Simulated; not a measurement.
# Current across vacuum gaps: Li(100) / 3.5 Å vacuum / Li(100) and others, part 2 of 2

Wanted: the decay constant and apparent barrier from a series of gaps about Li(100) / 3.5 Å vacuum / Li(100).

unnamed code; plane-wave DFT, LDA, PAW files; density and current solved under bias between two reservoirs (Landauer), atoms on ideal sites.

So far, conductance at 0 V per cell (G₀): step 2 (gap of 3.5 Å) 0.674; step 3 (another cell, gap 4.5 A, plane to plane) 0.369.

### 4. Gap of 5.5 Å, plane to plane

The electrodes are moved to 5.5 Å; the physical settings stay.

The cell differs from the one that the last finished run ended in (c 64.130 → 65.130 Å).

Contents of input.yaml:

```yaml
crystal:
  lattice:
    - [3.51, 0.0, 0.0]
    - [0.0, 3.51, 0.0]
    - [0.0, 0.0, 65.13]
  atoms:
    - { symbol: Li, position: [0.0, 0.0, 0.107477353] }
    - { symbol: Li, position: [0.5, 0.5, 0.1344234608] }
    - { symbol: Li, position: [0.0, 0.0, 0.1613695686] }
    - { symbol: Li, position: [0.5, 0.5, 0.1883156763] }
    - { symbol: Li, position: [0.0, 0.0, 0.2152617841] }
    - { symbol: Li, position: [0.5, 0.5, 0.2422078919] }
    - { symbol: Li, position: [0.0, 0.0, 0.2691539997] }
    - { symbol: Li, position: [0.5, 0.5, 0.2961001075] }
    - { symbol: Li, position: [0.0, 0.0, 0.3230462153] }
    - { symbol: Li, position: [0.5, 0.5, 0.349992323] }
    - { symbol: Li, position: [0.0, 0.0, 0.3769384308] }
    - { symbol: Li, position: [0.5, 0.5, 0.4038845386] }
    - { symbol: Li, position: [0.0, 0.0, 0.4308306464] }
    - { symbol: Li, position: [0.5, 0.5, 0.4577767542] }
    - { symbol: Li, position: [0.5, 0.5, 0.5422232458] }
    - { symbol: Li, position: [0.0, 0.0, 0.5691693536] }
    - { symbol: Li, position: [0.5, 0.5, 0.5961154614] }
    - { symbol: Li, position: [0.0, 0.0, 0.6230615692] }
    - { symbol: Li, position: [0.5, 0.5, 0.650007677] }
    - { symbol: Li, position: [0.0, 0.0, 0.6769537847] }
    - { symbol: Li, position: [0.5, 0.5, 0.7038998925] }
    - { symbol: Li, position: [0.0, 0.0, 0.7308460003] }
    - { symbol: Li, position: [0.5, 0.5, 0.7577921081] }
    - { symbol: Li, position: [0.0, 0.0, 0.7847382159] }
    - { symbol: Li, position: [0.5, 0.5, 0.8116843237] }
    - { symbol: Li, position: [0.0, 0.0, 0.8386304314] }
    - { symbol: Li, position: [0.5, 0.5, 0.8655765392] }
    - { symbol: Li, position: [0.0, 0.0, 0.892522647] }
kpoints:
  mp_grid: { grid: [6, 6, 1] }
hamiltonian:
  xc: lda
scf:
  occupations: { method: fermi_dirac, width: 0.1 }
  max_iter: 80
output:
  current_voltage:
    leads: [[6, 8], [20, 22]]
    bias: [0.25, 0.5, 1.0]
    kmesh: [12, 12]
    de: 0.036
    electrode_ends: [13, 14]
  write_potential: true
  write_density: true
  volumetric_format: npy
```

On the command line:

```sh
dft run input.yaml --threads 8 --pin off --max-ram 14336MiB --backend cpu --events-out ev --progress --plain --runs-dir out
```

Output:

```text
[...]
Crystal: 28 atoms, lattice volume = 802.408 Å³
Basis set: ecut = 420 eV, 15621 PW (Γ)
Bands: 70, of which v1, the nominal top of the filled ones, is band 42 counted from 1 (41 counted from 0)
Symmetry: 16 space group operations
[...]
k-points: 10 of 36
[...]
k-point 2: bands = [... 38 lower, -1.1725, -1.1505, -0.6972, -0.6598, -0.2064, -0.1447, 0.2604, 0.3480, ... 24 higher]
  k-point 9: bands = [... 38 lower, 0.5572, 0.5572, 0.9156, 0.9156, 0.9198, 0.9198, 1.3763, 1.3763, ... 24 higher]
--- Current–voltage curve ---
[...]
electrodes : end at 29.82 and 35.31 Å
  density    : 125 bands, filled at a thermal energy of 1.000e-1 eV; current at 300 K
[...]
At 0 V the conductance is 1.2149e-5 S, 9.8613e13 S/m².
[key lines of the parts left out:]
SCF converged after 6 iterations
Free energy (F): -5644.362646 eV
Fermi energy:    -0.168149 eV
```

Elapsed: 3.5 min, on 8 threads of Arm Neoverse V2, shared host; peak memory 4.7 GiB; 22 min of CPU time.

This step gave:

- free energy: -5644.3626 eV
- energy at zero smearing: -5644.1284 eV
- Fermi energy: -0.1681 eV
- conductance at 0 V: 9.86e13 S/m²
- conductance at 0 V per cell: 0.1568 G₀
- current at 0.25 V: 3.05e-6 A
- voltage drop at 0.25 V: 0.2316 V
- current at 0.5 V: 6.13e-6 A
- voltage drop at 0.5 V: 0.4629 V
- current at 1 V: 1.20e-5 A
- voltage drop at 1 V: 0.9213 V
- I/V at the lowest positive bias, per cell: 0.1573 G₀

Cell area 12.320 Å². The current through one cell, I by bias:

```
bias (V)  current through one cell, I (μA)
   0.000                                 0
   0.250                              3.05
   0.500                              6.13
   1.000                              12.0
```

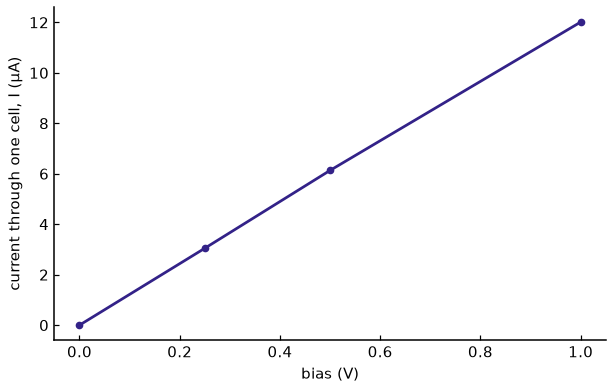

Current through one cell, I against bias.

I/V at 0.25 V is 0.1573 G0 per cell, against 0.3691 at 4.5 Å.

### 5. The sweep at 6.5 Å, gap 6.5 A, plane to plane

The electrodes are moved to 6.5 Å; the physical settings stay.

The cell differs from the one that the last finished run ended in (c 65.130 → 66.130 Å).

Contents of input.yaml:

```yaml
crystal:
  lattice:
    - [3.51, 0.0, 0.0]
    - [0.0, 3.51, 0.0]
    - [0.0, 0.0, 66.13]
  atoms:
    - { symbol: Li, position: [0.0, 0.0, 0.1058521095] }
    - { symbol: Li, position: [0.5, 0.5, 0.1323907455] }
    - { symbol: Li, position: [0.0, 0.0, 0.1589293815] }
    - { symbol: Li, position: [0.5, 0.5, 0.1854680175] }
    - { symbol: Li, position: [0.0, 0.0, 0.2120066536] }
    - { symbol: Li, position: [0.5, 0.5, 0.2385452896] }
    - { symbol: Li, position: [0.0, 0.0, 0.2650839256] }
    - { symbol: Li, position: [0.5, 0.5, 0.2916225616] }
    - { symbol: Li, position: [0.0, 0.0, 0.3181611976] }
    - { symbol: Li, position: [0.5, 0.5, 0.3446998337] }
    - { symbol: Li, position: [0.0, 0.0, 0.3712384697] }
    - { symbol: Li, position: [0.5, 0.5, 0.3977771057] }
    - { symbol: Li, position: [0.0, 0.0, 0.4243157417] }
    - { symbol: Li, position: [0.5, 0.5, 0.4508543777] }
    - { symbol: Li, position: [0.5, 0.5, 0.5491456223] }
    - { symbol: Li, position: [0.0, 0.0, 0.5756842583] }
    - { symbol: Li, position: [0.5, 0.5, 0.6022228943] }
    - { symbol: Li, position: [0.0, 0.0, 0.6287615303] }
    - { symbol: Li, position: [0.5, 0.5, 0.6553001663] }
    - { symbol: Li, position: [0.0, 0.0, 0.6818388024] }
    - { symbol: Li, position: [0.5, 0.5, 0.7083774384] }
    - { symbol: Li, position: [0.0, 0.0, 0.7349160744] }
    - { symbol: Li, position: [0.5, 0.5, 0.7614547104] }
    - { symbol: Li, position: [0.0, 0.0, 0.7879933464] }
    - { symbol: Li, position: [0.5, 0.5, 0.8145319825] }
    - { symbol: Li, position: [0.0, 0.0, 0.8410706185] }
    - { symbol: Li, position: [0.5, 0.5, 0.8676092545] }
    - { symbol: Li, position: [0.0, 0.0, 0.8941478905] }
kpoints:
  mp_grid: { grid: [6, 6, 1] }
hamiltonian:
  xc: lda
scf:
  occupations: { method: fermi_dirac, width: 0.1 }
  max_iter: 80
output:
  current_voltage:
    leads: [[6, 8], [20, 22]]
    bias: [0.25, 0.5, 1.0]
    kmesh: [12, 12]
    de: 0.036
    electrode_ends: [13, 14]
  write_potential: true
  write_density: true
  volumetric_format: npy
```

Output:

```text
[...]
Crystal: 28 atoms, lattice volume = 814.728 Å³
Basis set: ecut = 420 eV, 15865 PW (Γ)
Bands: 70, of which v1, the nominal top of the filled ones, is band 42 counted from 1 (41 counted from 0)
Symmetry: 16 space group operations
[...]
k-points: 10 of 36
[...]
k-point 2: bands = [... 38 lower, -1.2057, -1.1972, -0.7257, -0.7103, -0.2281, -0.2005, 0.2444, 0.2871, ... 24 higher]
  k-point 9: bands = [... 38 lower, 0.5164, 0.5164, 0.8769, 0.8769, 0.8781, 0.8781, 1.3383, 1.3383, ... 24 higher]
--- Current–voltage curve ---
[...]
electrodes : end at 29.81 and 36.32 Å
  density    : 125 bands, filled at a thermal energy of 1.000e-1 eV; current at 300 K
[...]
At 0 V the conductance is 3.7836e-6 S, 3.0711e13 S/m².
[key lines of the parts left out:]
SCF converged after 6 iterations
Free energy (F): -5644.332754 eV
Fermi energy:    -0.207685 eV
```

Run time: 3.6 min. Hardware: 8 threads; peak memory 4.8 GiB; 23 min of CPU time.

Numbers from this step:

| Quantity | Value |
| --- | --- |
| free energy | -5644.3328 eV |
| energy at zero smearing | -5644.0981 eV |
| Fermi energy | -0.2077 eV |
| conductance at 0 V | 3.07e13 S/m² |
| conductance at 0 V per cell | 0.04883 G₀ |
| current at 0.25 V | 9.49e-7 A |
| voltage drop at 0.25 V | 0.2444 V |
| current at 0.5 V | 1.92e-6 A |
| voltage drop at 0.5 V | 0.4886 V |
| current at 1 V | 3.85e-6 A |
| voltage drop at 1 V | 0.9753 V |
| I/V at the lowest positive bias, per cell | 0.04899 G₀ |

Cell area 12.320 Å². Table of current through one cell, I by bias:

```
bias (V)  current through one cell, I (μA)
   0.000                                 0
   0.250                             0.949
   0.500                              1.92
   1.000                              3.85
```

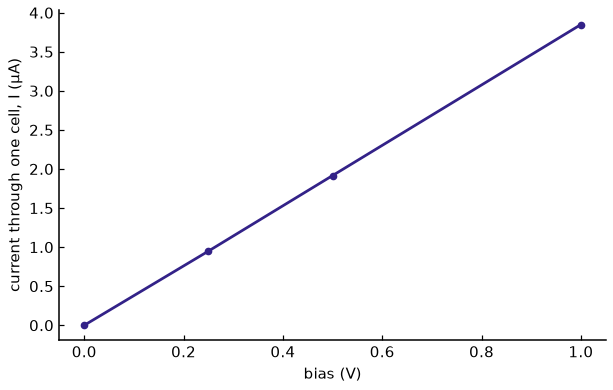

Current through one cell, I, plotted against bias.

I/V at 0.25 V is 0.04899 G0 per cell, against 0.1573 at 5.5 Å.

By hand for the two widest gaps: β = ln(0.157/0.0490) / (6.5 − 5.5) Å = 1.17 Å⁻¹, and ħ²β²/8m = 0.9525 eV Å² × β² = 1.30 eV.

### 6. Cost and result by level

Times are for 8 threads of Arm Neoverse V2, shared host. The series side by side:

```
no.  gap (A, plane to plane)  I/V at the lowest positive bias, per cell (G₀)  current at 0.25 V (A)  current at 0.5 V (A)     time  memory (GiB)
  1                      3.5                                          0.6687                1.30e-5               2.54e-5  3.3 min           4.8
  2                      4.5                                          0.3691                7.15e-6               1.42e-5  3.3 min           4.6
  3                      5.5                                          0.1573                3.05e-6               6.13e-6  3.5 min           4.7
  4                      6.5                                         0.04899                9.49e-7               1.92e-6  3.6 min           4.8
```

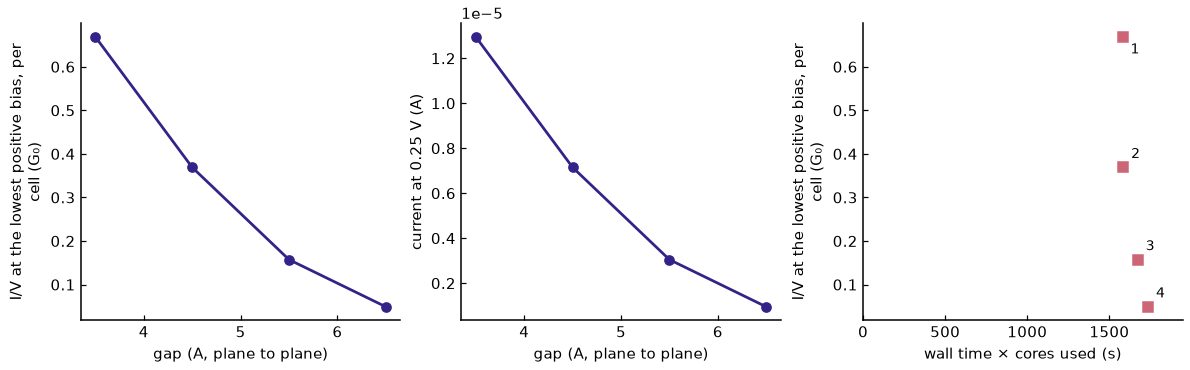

The series as plots; the last panel sets the first result against cost, with the runs numbered as in the table.

The runs together. Table of transmission per spin at 0 V, zone mean by energy, zero at the Fermi level:

```
energy (eV)    3.5    4.5    5.5     6.5
     -0.288  0.578  0.300  0.115  0.0309
     -0.252  0.582  0.295  0.112  0.0309
     -0.216  0.576  0.294  0.115  0.0325
     -0.180  0.605  0.313  0.124  0.0353
     -0.144  0.580  0.305  0.125  0.0368
     -0.108  0.640  0.340  0.138  0.0406
     -0.072  0.652  0.348  0.143  0.0430
     -0.036  0.664  0.358  0.149  0.0457
      0.000  0.671  0.365  0.155  0.0484
      0.036  0.693  0.384  0.165  0.0519
      0.072  0.664  0.379  0.168  0.0543
      0.108  0.724  0.414  0.181  0.0588
      0.144  0.736  0.435  0.192  0.0628
      0.180  0.744  0.444  0.198  0.0661
      0.216  0.753  0.490  0.226  0.0742
      0.252  0.758  0.489  0.222  0.0751
      0.288  0.757  0.501  0.236  0.0801
```

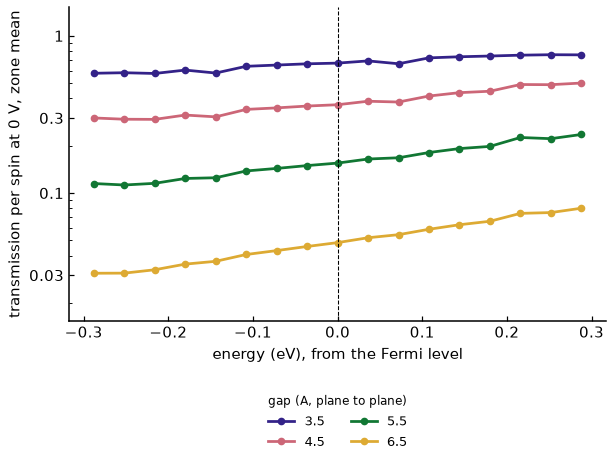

Transmission per spin at 0 V, zone mean, plotted against energy.

### 7. Results

```
I/V at 0.25 V, gap 3.5 Å                      : 0.6687 G0 per cell
I/V at 0.25 V, gap 4.5 Å                      : 0.3691 G0 per cell
I/V at 0.25 V, gap 5.5 Å                      : 0.1573 G0 per cell
I/V at 0.25 V, gap 6.5 Å                      : 0.04899 G0 per cell
decay constant β over all gaps                : 0.869 Å⁻¹
decay constant β between the two widest gaps  : 1.17 Å⁻¹
apparent barrier ħ²β²/8m from the widest gaps : 1.30 eV
```

In words: Between the two widest gaps the current (at 0.25 V) falls by a factor of 3.2 per ångström (β = 1.2 Å⁻¹), an apparent barrier of 1.3 eV. The gaps are counted from plane to plane of nuclei. Over all gaps β is 0.87 Å⁻¹, lower, since the current saturates towards contact (0.67 G0 per cell at 3.5 Å). An apparent barrier under the work function is expected while the two surface potentials overlap. At 1 V the share of the bias that falls between the cuts in the two leads rises from 66 % at 3.5 Å to 97.5 % at 6.5 Å. On every other k-point the current at 4.5 Å differs by up to 1.4 % (at 0.5 V), a sign, though no proof, that the mesh serves.

[Logs are printed without paths, hosts, clocks, repeated set-up lines and the standing remarks that a program may print on its own settings, such as how far it seeks lower states.]

[Hosts, paths, dates, database ids (printed as entryN), source tags and the programs' standing remarks are cut or masked in the printed files.]
